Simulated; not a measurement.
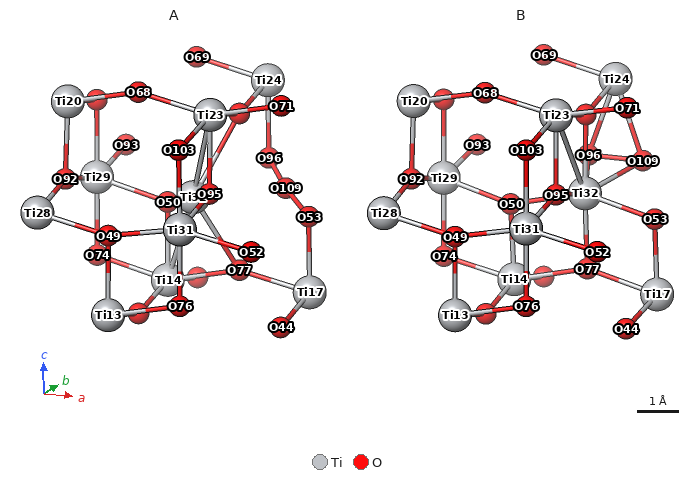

Two geometries of a defect cell of composition Ti36O73, drawn at one scale. One is the start of a relaxation, the other its converged end. The picture is a ball-and-stick view of the atoms within 4.2 Å of the atom that moves most (axes of the cell of the calculation (origin shifted)), seen slightly off an axis.

The calculation used DFT, PBEsol, PAW, plane waves. (plane-wave cutoff 420 eV; k-point mesh 1 × 1 × 1; mesh shifted by (0.25, 0.25, 0.25); no spin polarisation; atoms relaxed in a fixed cell; force threshold 0.03 eV/Å; at most 80 steps)

**Which of the two is the end point?**

Structure B is the relaxed one. The largest move is that of a Ti atom, 1.16 Å along [1 1 0]. Largest moves by element: Ti 1.16 Å, O 1.07 Å. The cell doesn't change. Some distances before and after: O–O 1.429 → 2.549 Å, O–Ti 2.872 → 1.964 Å, O–Ti 2.875 → 2.115 Å, Ti–Ti 3.009 → 3.766 Å. New near contacts form, among them: O–Ti (2.75 → 2.12 Å), O–Ti (2.87 → 1.96 Å), O–Ti (2.88 → 2.12 Å). Near contacts open, among them: O–O (1.43 → 2.55 Å). Bond angles that change, for instance: O–Ti–O 170.1° → 88.6°, O–Ti–O 117.2° → 173.7°, Ti–Ti–O 136.4° → 97.4°. Over 13 geometry steps the energy falls by 19.182 eV per cell of the calculation. The largest force component goes from 22 to 0.011 eV/Å.

The PBEsol relaxation behind this (109 atoms in its input) took 14 s (wall time) on one NVIDIA GB200 GPU, with 8 threads of Arm Neoverse V2. Launch command: `dft run in.yaml --threads 8 --pin off --max-ram 118750MiB --runs-dir r --events-out ev --progress --plain --backend cuda --devices 0, --max-vram 170GiB`. The host was shared, so the time is rough. The program was a development build.
